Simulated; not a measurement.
```xyz
6
charge -1, multiplicity 1
O     0.3712   -3.3810    1.1871
Mg    0.1889   -1.7250    0.6054
Ge   -0.0849    0.7716   -0.2710
H    -1.3128    1.0781   -1.1928
H     1.0807    1.3599   -1.1353
H    -0.2431    1.8964    0.8066
```

Work out the structure from the coordinates.

The species is GeH₃MgO⁻. SMILES: `[O-][Mg][GeH3]`. Coordination: 1 Mg linear; 1 Ge tetrahedral.

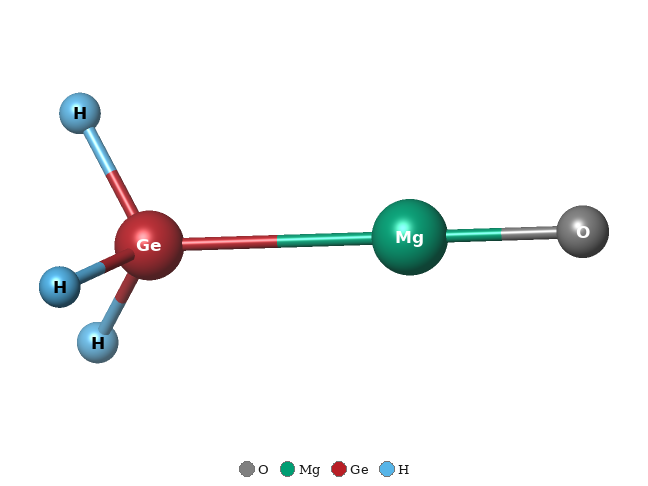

The picture comes from a calculation with the program.

Timing: the B3LYP-D4/def2-TZVPPD run behind this (6 atoms in its input) took 3.7 s of wall time on 2 threads of Arm Neoverse V2. The host was shared, so the time is rough. The program was a development build.
